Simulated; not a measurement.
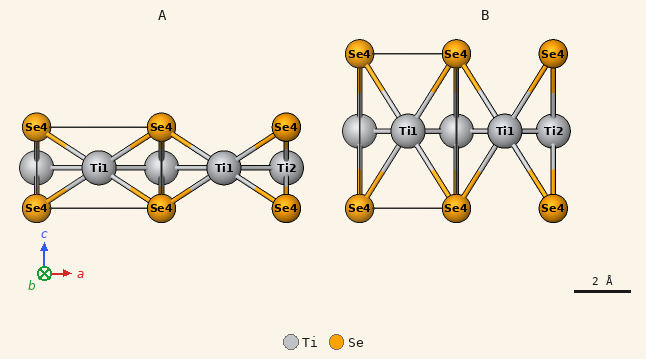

Two geometries of crystalline Ti3Se (a generated structure, set up in P6/mmm) (coarse preliminary run), drawn at one scale. One is the start of a relaxation, the other its converged end. Style: ball-and-stick. Shown: the cell of the calculation, repeated 2 × 1 × 1 with one cell outlined, along the b axis.

Computed with DFT PBE, scalar-relativistic, plane waves, PAW. Set-up: plane-wave cutoff 420 eV; k-point mesh 6 × 6 × 4; occupations gaussian; smearing width 0.1 eV; collinear spin; cell and atoms relaxed; force threshold 0.04 eV/Å; at most 70 steps.

Q: Which of the two is the end point?

A: Structure A is the relaxed one. Over 15 accepted moves (17 points after the start) the energy falls by 2294 meV per atom. All forces vanish by symmetry, so only the cell relaxes. The pressure goes from 23.91 to −0.02 GPa. The SCF was repeated twice at an unchanged geometry on a basis and grid sized afresh for the cell, which shifted the energy by 79.8 meV per atom at most. No atom moves by more than 0.005 Å relative to the cell. The drawn cell changes as follows: a = b 4.050 → 5.223 Å (+29.0 %), c 5.600 → 2.943 Å (−47.4 %); the volume changes by −12.6 %. Near-neighbour distances that change, for instance: Ti–Ti 5.600 → 2.943 Å, Se–Se 5.600 → 2.943 Å, Ti–Ti 2.025 → 2.611 Å, Se–Ti 3.456 → 2.998 Å. The space group stays P6/mmm (No. 191). The program noted that the starting moments weren't kept. The run may lie on a higher electronic state than the lowest, so the end point isn't shown to be the ground-state structure.

Time and hardware: the PBE cell relaxation behind this (4 atoms in its input) needed 2.8 min (wall time) on one thread of Intel Xeon Platinum 8259CL (Skylake/Cascade Lake), with a peak memory of 0.49 GiB. Command: `dft run input.yaml --threads 1 --pin off --max-ram 2560MiB --backend cpu --events-out ev --progress --plain --runs-dir out`. The host was shared with other jobs. The program was a development build.
